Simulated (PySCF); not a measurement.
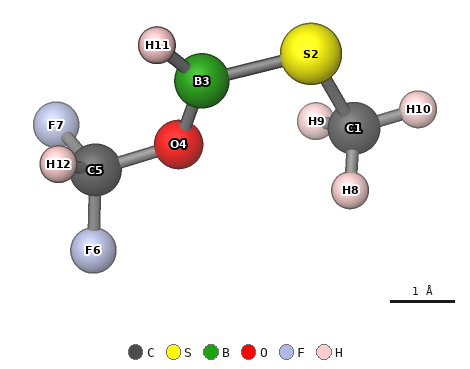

Fig. 1: The starting structure (ball-and-stick view, seen at a tilt; atoms are numbered from 1 in the order of the input). Bond lengths as drawn: B–H 1.17 Å, B–O 1.35 Å, B–S 1.78 Å, C–F 1.33 to 1.34 Å, C–H 1.06 to 1.11 Å, C–O 1.38 Å and C–S 1.85 Å.

**C₂H₅BF₂OS: geometry relaxation**

C₂H₅BF₂OS, computed with PBE0-D3(BJ)/def2-SVP geometry optimisation, gas phase (PySCF 2.14.0).

It belongs to a series of runs on one base structure; here: H on B replaced by OCHF2.

**The input**
```
{"job": {"xc": "PBE0", "basis": "def2-SVP", "d3": "d3bj", "grid": 1, "shake": 0.01, "kind": "geom"}, "charge": 0, "multiplicity": 1}
C      2.221420    -0.074580     0.396040
S      1.297160     1.416490     0.998700
B     -0.392110     1.016860     0.623560
O     -0.579780    -0.188140     0.039860
C     -1.829530    -0.609880    -0.362290
F     -1.851670    -1.942560    -0.375460
F     -2.065390    -0.209850    -1.622660
H      1.957650    -0.897150     1.003750
H      1.924680    -0.226170    -0.621440
H      3.256790     0.168420     0.483220
H     -1.239080     1.767710     0.910560
H     -2.660450    -0.249420     0.281860
```

The first line tells a small driver script what to run in PySCF; the rest is the geometry in Å.

Run on 1 CPU thread, shared host.

Launch command:
```bash
OMP_NUM_THREADS=1 python <driver script> task.json out
```

**The program's output**
```
step   0  E = -776.30544986  max force = 0.035606
step   1  E = -776.31085033  max force = 0.005973
step   2  E = -776.31080335  max force = 0.008437
step   3  E = -776.31121312  max force = 0.002957
step   4  E = -776.31126751  max force = 0.000886
step   5  E = -776.31129759  max force = 0.000863
step   6  E = -776.31133657  max force = 0.002039
step   7  E = -776.31138392  max force = 0.002399
step   8  E = -776.31142200  max force = 0.001436
step   9  E = -776.31144865  max force = 0.000528
step  10  E = -776.31145289  max force = 0.000136
optimisation converged
```

**Trajectory as extended XYZ (Å, eV, eV/Å), 9 of the 11 frames kept, from step=0 to step=10**
```
12
Properties=species:S:1:pos:R:3:forces:R:3 step=0 energy=-21124.34727
C     2.2214   -0.0746    0.3960   -1.0436   1.8310   0.1136
S     1.2972    1.4165    0.9987    0.5213   0.0476   0.1286
B    -0.3921    1.0169    0.6236    1.2992  -0.2717   0.0801
O    -0.5798   -0.1881    0.0399   -1.3087  -0.9519  -0.6196
C    -1.8295   -0.6099   -0.3623   -0.1003  -0.0124  -0.1070
F    -1.8517   -1.9426   -0.3755    0.2423  -0.0245   0.1874
F    -2.0654   -0.2099   -1.6227    0.1628   0.1912   0.1298
H     1.9576   -0.8972    1.0037   -0.2949  -1.2917   0.8099
H     1.9247   -0.2262   -0.6214   -0.0654  -0.3421  -0.8979
H     3.2568    0.1684    0.4832    1.0639   0.1719   0.0414
H    -1.2391    1.7677    0.9106   -0.8112   0.5646   0.1632
H    -2.6604   -0.2494    0.2819    0.3345   0.0880  -0.0293
12
Properties=species:S:1:pos:R:3:forces:R:3 step=1 energy=-21124.49422
C     2.2729   -0.0416    0.4081   -0.0639  -0.0262   0.1757
S     1.3193    1.3894    1.0066    0.0190  -0.0941  -0.0492
B    -0.3429    0.9132    0.6049   -0.2371  -0.1016  -0.0321
O    -0.6254   -0.2906    0.0005    0.1002   0.3071   0.1324
C    -1.9094   -0.5760   -0.3700    0.0579   0.1039   0.1152
F    -2.0539   -1.9000   -0.3604   -0.0421   0.0025  -0.0657
F    -2.1182   -0.1328   -1.6178   -0.0210  -0.0936  -0.0271
H     2.0362   -0.9246    1.0250    0.1226   0.1067  -0.1337
H     2.0156   -0.2439   -0.6383    0.0750  -0.0509  -0.0221
H     3.3390    0.2122    0.5010   -0.0939  -0.0586  -0.0224
H    -1.2390    1.6740    0.8941    0.0614  -0.0175  -0.0078
H    -2.6532   -0.1085    0.3031    0.0220  -0.0777  -0.0632
12
Properties=species:S:1:pos:R:3:forces:R:3 step=2 energy=-21124.49294
C     2.2234   -0.0634    0.3921   -0.1078   0.0631   0.0472
S     1.3133    1.3871    1.0178    0.1932   0.1429   0.0892
B    -0.3746    0.9786    0.6483    0.2277  -0.2257  -0.0632
O    -0.6033   -0.2306    0.0441   -0.4339   0.0900  -0.0562
C    -1.8588   -0.5773   -0.3701    0.0676  -0.0456  -0.0258
F    -1.9483   -1.9061   -0.3481   -0.0059  -0.0760   0.0419
F    -2.0387   -0.1777   -1.6368    0.0205   0.0513  -0.0158
H     1.9934   -0.9490    0.9988    0.0047   0.0056  -0.0097
H     1.9579   -0.2602   -0.6538    0.0044  -0.0029  -0.0044
H     3.2934    0.1655    0.4680    0.0004   0.0314   0.0134
H    -1.2633    1.7449    0.9366    0.0247  -0.0554  -0.0240
H    -2.6534   -0.1409    0.2599    0.0043   0.0214   0.0075
12
Properties=species:S:1:pos:R:3:forces:R:3 step=4 energy=-21124.50557
C     2.2566   -0.0464    0.4075   -0.0096   0.0141   0.0028
S     1.3140    1.3787    1.0283   -0.0015  -0.0033   0.0021
B    -0.3628    0.9361    0.6370   -0.0003  -0.0376   0.0070
O    -0.6348   -0.2599    0.0287   -0.0003   0.0455  -0.0208
C    -1.8965   -0.5759   -0.3824    0.0235   0.0056   0.0211
F    -2.0243   -1.9024   -0.3420   -0.0091   0.0110  -0.0116
F    -2.0612   -0.1799   -1.6527    0.0011  -0.0280   0.0043
H     2.0442   -0.9400    1.0080    0.0023  -0.0078   0.0047
H     2.0083   -0.2459   -0.6424    0.0038  -0.0007   0.0012
H     3.3201    0.2085    0.4945    0.0076  -0.0038  -0.0014
H    -1.2464    1.7054    0.9286   -0.0053   0.0044   0.0028
H    -2.6761   -0.1073    0.2438   -0.0122   0.0005  -0.0120
12
Properties=species:S:1:pos:R:3:forces:R:3 step=5 energy=-21124.50639
C     2.2581   -0.0420    0.4122    0.0252  -0.0084  -0.0127
S     1.3101    1.3727    1.0443   -0.0258  -0.0077  -0.0026
B    -0.3654    0.9292    0.6465   -0.0208   0.0206   0.0364
O    -0.6406   -0.2607    0.0312    0.0444   0.0033  -0.0440
C    -1.8976   -0.5745   -0.3928   -0.0098  -0.0087   0.0102
F    -2.0384   -1.8989   -0.3275   -0.0032   0.0032   0.0050
F    -2.0379   -0.2058   -1.6739    0.0038  -0.0091   0.0010
H     2.0530   -0.9424    1.0052   -0.0053  -0.0051   0.0071
H     2.0119   -0.2351   -0.6396   -0.0043   0.0014   0.0049
H     3.3206    0.2174    0.4996    0.0026  -0.0039   0.0005
H    -1.2482    1.6982    0.9418   -0.0083   0.0063   0.0022
H    -2.6846   -0.0872    0.2097    0.0015   0.0081  -0.0078
12
Properties=species:S:1:pos:R:3:forces:R:3 step=6 energy=-21124.50745
C     2.2557   -0.0351    0.4223    0.0621  -0.0419  -0.0235
S     1.2998    1.3608    1.0799   -0.0412  -0.0017  -0.0009
B    -0.3728    0.9196    0.6656   -0.0334   0.0787   0.0779
O    -0.6443   -0.2569    0.0276    0.1049  -0.0376  -0.0703
C    -1.8922   -0.5718   -0.4168   -0.0632  -0.0032   0.0198
F    -2.0586   -1.8894   -0.2925    0.0020   0.0096  -0.0048
F    -1.9880   -0.2633   -1.7175   -0.0055  -0.0173   0.0003
H     2.0597   -0.9487    0.9990   -0.0094   0.0095   0.0015
H     2.0109   -0.2116   -0.6329   -0.0110   0.0006   0.0093
H     3.3175    0.2291    0.5115   -0.0127  -0.0024   0.0053
H    -1.2580    1.6820    0.9730   -0.0032   0.0003  -0.0069
H    -2.6887   -0.0438    0.1377    0.0107   0.0054  -0.0077
12
Properties=species:S:1:pos:R:3:forces:R:3 step=8 energy=-21124.50978
C     2.2457   -0.0238    0.4707    0.0468  -0.0416  -0.0172
S     1.2647    1.3309    1.1782   -0.0166   0.0055   0.0150
B    -0.3940    0.9075    0.6953   -0.0270   0.0738   0.0497
O    -0.6298   -0.2131   -0.0475    0.0662  -0.0703  -0.0417
C    -1.8678   -0.5622   -0.4936   -0.0731   0.0039  -0.0169
F    -2.0614   -1.8578   -0.2357    0.0018  -0.0103   0.0219
F    -1.9167   -0.4019   -1.8216    0.0131   0.0240  -0.0038
H     2.0557   -0.9622    1.0094   -0.0038   0.0246  -0.0089
H     2.0103   -0.1612   -0.5923   -0.0088   0.0031   0.0053
H     3.3039    0.2481    0.5792   -0.0218   0.0071   0.0072
H    -1.2970    1.6325    1.0416    0.0078  -0.0098  -0.0144
H    -2.6724    0.0343   -0.0269    0.0155  -0.0100   0.0038
12
Properties=species:S:1:pos:R:3:forces:R:3 step=9 energy=-21124.51050
C     2.2472   -0.0225    0.4710    0.0067  -0.0129   0.0001
S     1.2620    1.3312    1.1784   -0.0005   0.0047   0.0048
B    -0.3947    0.9067    0.6905   -0.0026   0.0205   0.0087
O    -0.6257   -0.2179   -0.0506    0.0205  -0.0212  -0.0031
C    -1.8677   -0.5648   -0.4908   -0.0272   0.0075  -0.0083
F    -2.0573   -1.8628   -0.2422    0.0041  -0.0008  -0.0044
F    -1.9264   -0.3898   -1.8166   -0.0014  -0.0018   0.0049
H     2.0544   -0.9605    1.0083    0.0016   0.0078  -0.0047
H     2.0135   -0.1580   -0.5925   -0.0017   0.0028   0.0014
H     3.3040    0.2510    0.5844   -0.0073   0.0054   0.0032
H    -1.2998    1.6324    1.0278    0.0028  -0.0081  -0.0015
H    -2.6684    0.0258   -0.0110    0.0049  -0.0038  -0.0011
12
Properties=species:S:1:pos:R:3:forces:R:3 step=10 energy=-21124.51062
C     2.2490   -0.0194    0.4728   -0.0065   0.0049   0.0031
S     1.2594    1.3333    1.1770    0.0021   0.0000   0.0001
B    -0.3953    0.9054    0.6862    0.0023  -0.0070  -0.0024
O    -0.6238   -0.2212   -0.0541   -0.0041   0.0051   0.0064
C    -1.8683   -0.5675   -0.4902    0.0009  -0.0030  -0.0063
F    -2.0533   -1.8676   -0.2497    0.0012   0.0000  -0.0040
F    -1.9352   -0.3833   -1.8142   -0.0008  -0.0005   0.0034
H     2.0564   -0.9569    1.0105    0.0019  -0.0009  -0.0004
H     2.0175   -0.1559   -0.5909    0.0022   0.0017  -0.0008
H     3.3043    0.2572    0.5893    0.0019   0.0017  -0.0004
H    -1.3025    1.6287    1.0216   -0.0011  -0.0011   0.0015
H    -2.6670    0.0180   -0.0014   -0.0001  -0.0010   0.0000
```

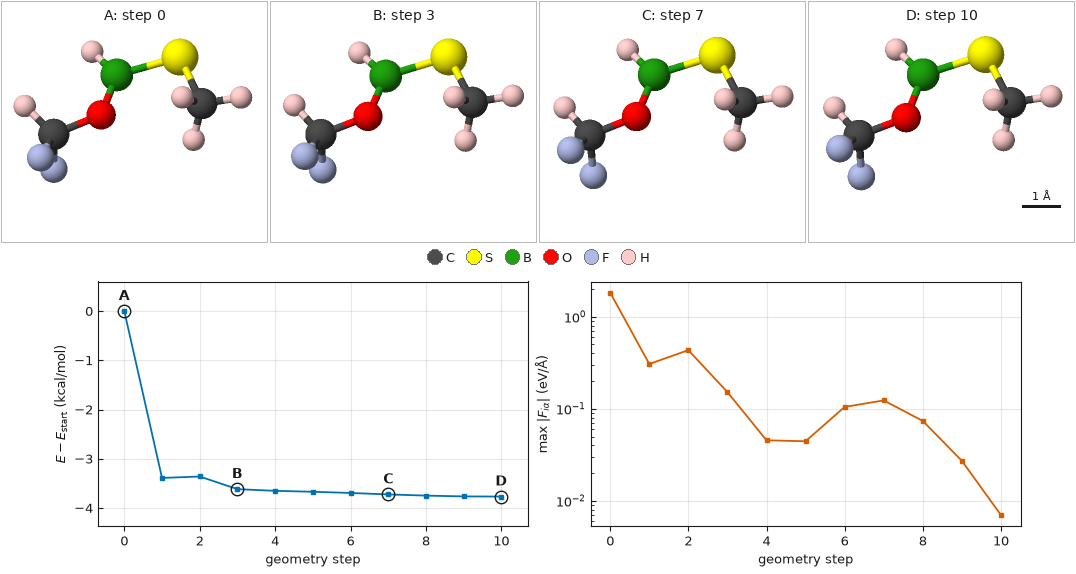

Fig. 2: Frames of the relaxation (ball-and-stick view, seen at a tilt) above the curves, on which the letters mark them (steps are counted from 0).

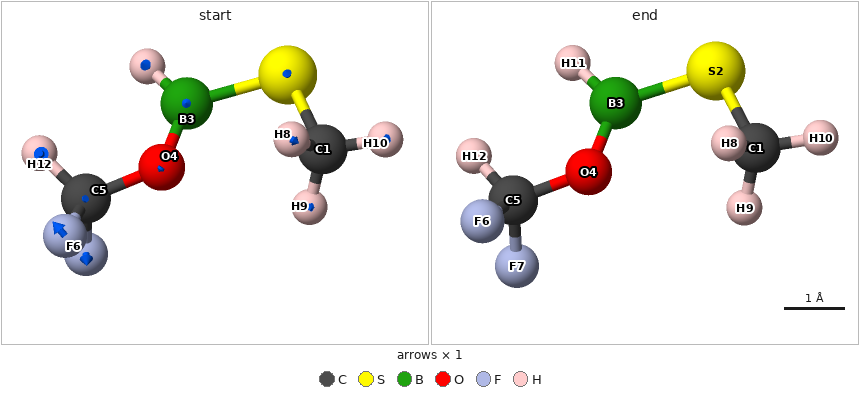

Fig. 3: Before (left) and after (right) the relaxation, at one scale (ball-and-stick view, seen at a tilt). The blue arrows give the displacements, at true length. The largest moves after the best rigid fit, 0.32 Å, are those of F6 and H12. By element the largest moves are F 0.32 Å, H 0.32 Å, S 0.12 Å, B 0.12 Å, O 0.09 Å, C 0.08 Å. Among the contacts that change: C1–H8 1.056 → 1.098 Å, B3–H11 1.168 → 1.208 Å, C1–S2 1.855 → 1.818 Å, C1–H10 1.067 → 1.097 Å. Among the angles that change: S2–B3–O4 115.1° → 120.2°, S2–C1–H9 106.5° → 110.7°, O4–B3–H11 125.3° → 121.2°. After 10 geometry steps the energy has fallen by 3.77 kcal/mol. The largest force component goes from 1.8 to 0.007 eV/Å. (Atoms are counted from 1 in the order of the input.)

**Results in brief**

| quantity | value |
| --- | --- |
| outcome | converged |
| total energy | −776.311453 hartree |
| dipole moment | 0.62 D |
| point group | C1 |
| wall time | 55 s |
| peak memory | 0.52 GiB |

Hardware used: one thread of Arm Neoverse V2. The machine was shared with other jobs.
